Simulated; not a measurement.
# Band structure of Hf₂CO₂ MXene monolayer in an electric field

Hf₂CO₂ MXene monolayer; a = 3.260 Å in the plane. A PBE calculation by the program (a plane-wave cutoff of 420 eV and 18 × 18 × 1 k-points). The field stands at right angles to the layer. Each panel has its zero at its own valence-band top.

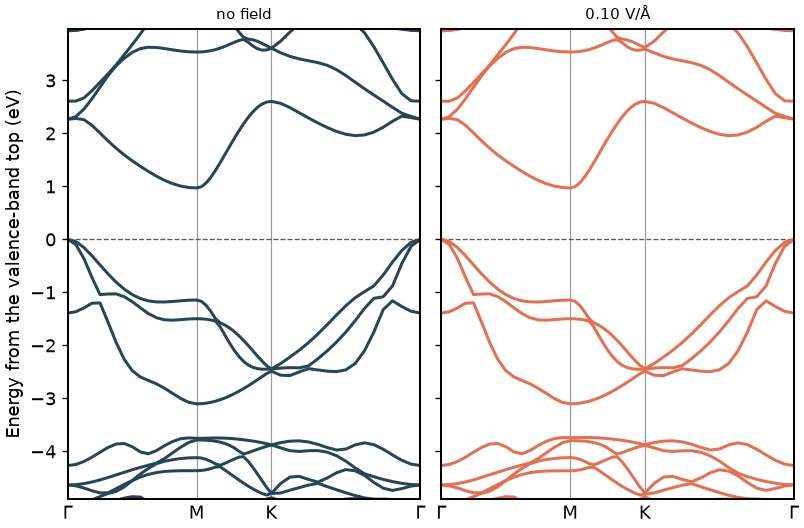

| field | gap on the path (eV) | smallest vertical gap (eV) | valence top | conduction bottom |
| --- | --- | --- | --- | --- |
| no field | 0.97 | 2.11 | Γ | M |
| 0.10 V/Å | 0.97 | 2.11 | Γ | M |

The gap on this path changes by less than 0.01 eV. PBE as a rule gives too small a gap, so the measured one is probably larger. Spin–orbit coupling is left out.

What the underlying runs cost (PBE-D3(BJ), Hf2CO2, 5 atoms, k-mesh 18×18×1, cutoff 420 eV), all on 2 threads of Arm Neoverse V2, shared host:

| run | wall time |
| --- | --- |
| SCF, bands and DOS | 26 s |
| SCF and bands | 30 s |
